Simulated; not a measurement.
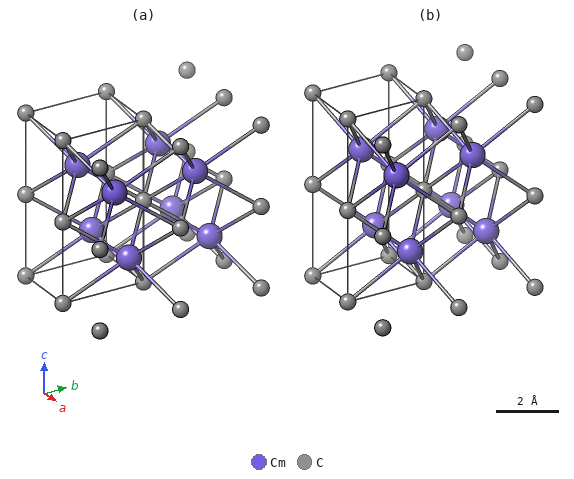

The structure of solid CmC (built on the antiNiAs type) (coarse preliminary run) before (left) and after (right) a relaxation, at one scale.

A ball-and-stick model of the cell of the calculation, repeated 2 × 2 × 1 with one cell outlined, seen slightly off an axis.

All numbers below come from DFT PBEsol, scalar-relativistic, plane waves, PAW.

Input file:
```yaml
crystal:
  lattice:
    - [3.9402380591, 0.0, 0.0]
    - [-1.9701190296, 3.4123462562, 0.0]
    - [0.0, 0.0, 5.4917272091]
  atoms:
    - { symbol: Cm, position: [0.3333333333, 0.6666666667, 0.25], spin: 7.1 }
    - { symbol: Cm, position: [0.6666666667, 0.3333333333, 0.75], spin: 7.1 }
    - { symbol: C, position: [0.0, 0.0, 0.0] }
    - { symbol: C, position: [0.0, 0.0, 0.5] }
basis:
  ecutwfc: 420
  ecutrho_ratio: 4
kpoints:
  mp_grid: { grid: [6, 6, 4] }
hamiltonian:
  xc: pbesol
scf:
  occupations: { method: gaussian, width: 0.05 }
  lower_state_search: "off"
output:
  forces: true
  stress: true
  eigenvalues: true
  populations: true
magnetization:
  spin_polarized: true
relax:
  f_tol: 0.04
  max_steps: 40
  cell: { stress_tol: 0.4, fix: [volume] }
checkpoint:
  read: start.run
  write: ck
  compress: false
  write_wavefunctions: false
  write_every: 100000
```

### Summarise the run.

No atom moves by more than 0.005 Å relative to the cell. The drawn cell changes at constant volume: a = b 3.940 → 3.718 Å (−5.6 %), c 5.492 → 6.167 Å (+12.3 %). Near-neighbour distances that change, for instance: Cm1–C3 2.657 → 2.643 Å. Bond angles that change, for instance: C3–Cm1–C4 62.2° → 71.4°, Cm1–C3–Cm1 95.7° → 89.4°, Cm1–C3–Cm2 84.3° → 90.6°. The space group stays P6_3/mmc (No. 194). After 6 accepted moves (9 points after the start) the energy has fallen by 73.7 meV per atom. All forces vanish by symmetry, so only the cell relaxes. The pressure goes from −13.75 to −15.63 GPa. The line search rejected the trial step at point 4 of the run. At 2 points the geometry stayed and the basis and grid were re-selected for the new cell (energy shift of 4.1 meV per atom at most each time). The run may lie on a higher electronic state than the lowest, so the end point isn't shown to be the ground-state structure. The run took roughly 90 core-seconds on a shared host.
